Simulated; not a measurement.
# N on the O site in Cu₂O: how the atoms around it move

N on the O site in Cu₂O, a crystal with space group Pn3̄m: neutral, in a supercell of 96 atoms whose total spin moment was set to 1 μB. The atoms were relaxed with PBEsol.

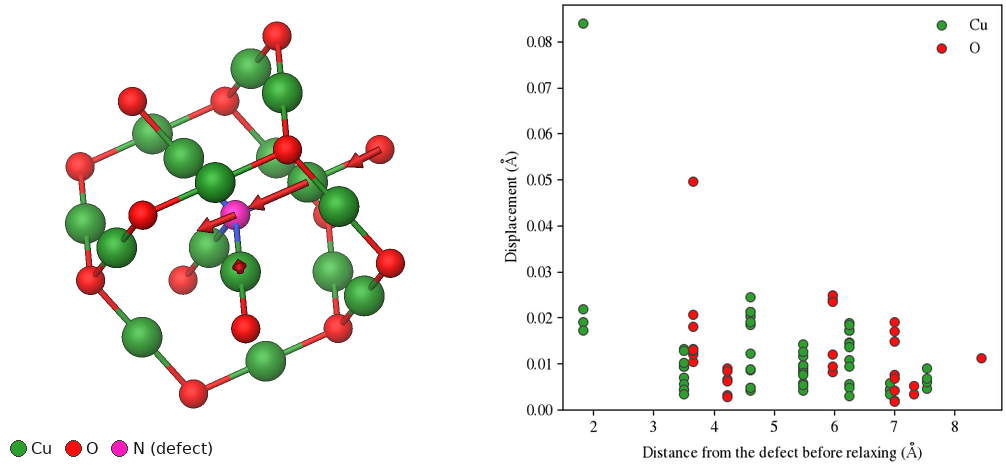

Left: the surroundings of the defect before relaxing, with arrows 18 times as long as the displacements. Right: how far each other atom moves.

The nearest neighbours of the N atom are four Cu. Their distance from it shrinks from 1.83 to 1.79 Å on average. The largest displacement of another atom is 0.08 Å; beyond 6.0 Å, half the shortest distance between a defect and its periodic image, no atom moves by more than 0.02 Å.

Run time: 19 min on 4 threads of Arm Neoverse V2, shared host (relaxation of atoms, PBEsol, spin-polarised, Cu64NO31, 96 atoms, k-mesh 1×1×1, cutoff 420 eV).
